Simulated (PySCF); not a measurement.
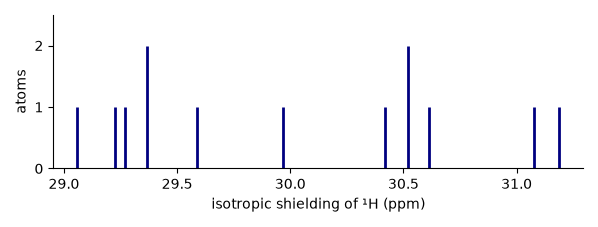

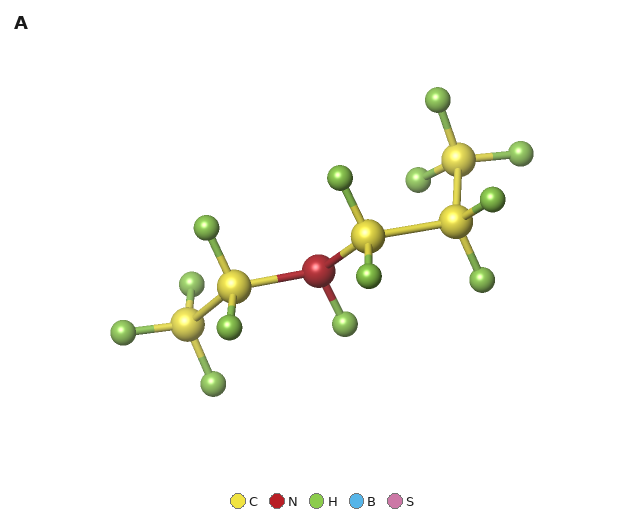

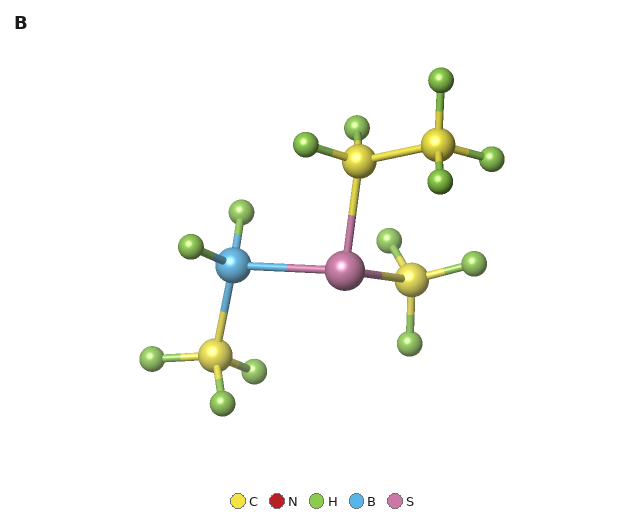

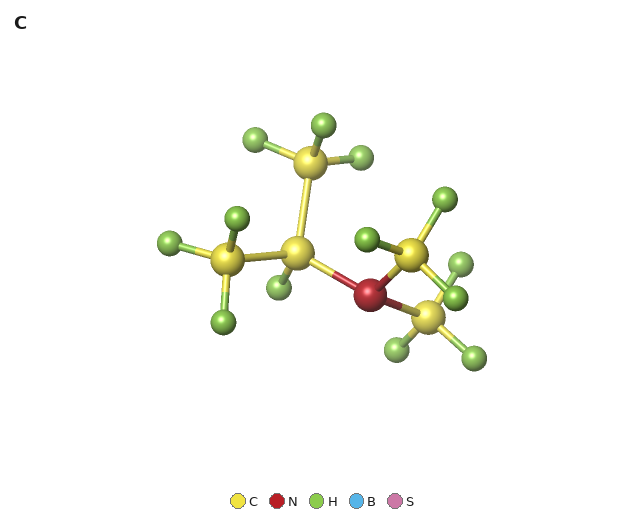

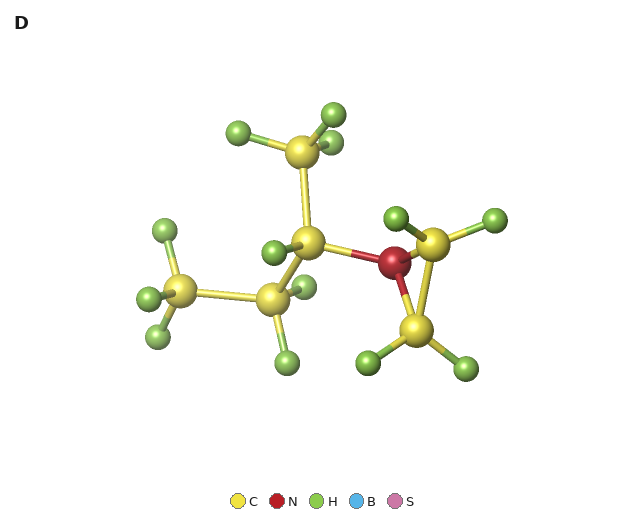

The sticks are computed shieldings of one of the molecules, for one fixed geometry (GFN2-xTB) with near-equal lines merged to their mean. Low shielding means a high chemical shift. Method: GIAO PBE0/pcSseg-1 NMR shielding, non-relativistic, gas phase (PySCF 2.14.0).

Which molecule gives this pattern?

C, `CC(C)N(C)C`. Its 13 H atoms give lines at 29.06, 29.22, 29.27, 29.37 (2 atoms), 29.59, 29.97, 30.42, 30.52 (2 atoms), 30.61, 31.08, 31.19 ppm.

The geometry is semi-empirical. Around B such bond lengths and angles can be off by a tenth of an ångström or more and by several degrees, and values that hang on the shape move with them.

Timing: 4 timed runs behind this (PBE0/pcSseg-1 NMR shielding; inputs of 19 to 20 atoms) needed 19 to 33 s of wall time each, on one thread (processor not recorded).
